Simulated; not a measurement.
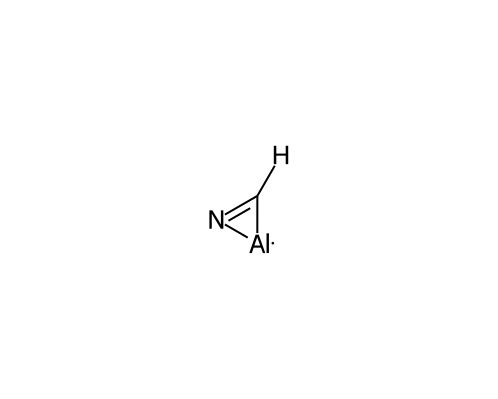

Simulated data, not a measurement (program: the program).

2D structure. Charge 0, doublet.

Give its SMILES.

[CH]1=[N][Al]1

What is the molecular formula?

CHAlN.

An optimisation with PBE0-D4/def2-TZVP gave a structure of which point group?

Cs.

Cost: the PBE0-D4/def2-TZVP relaxation behind this (4 atoms in its input) needed 17 s of wall time on 2 threads of Arm Neoverse V1. The host was shared, so the time is rough. The program was a development build.
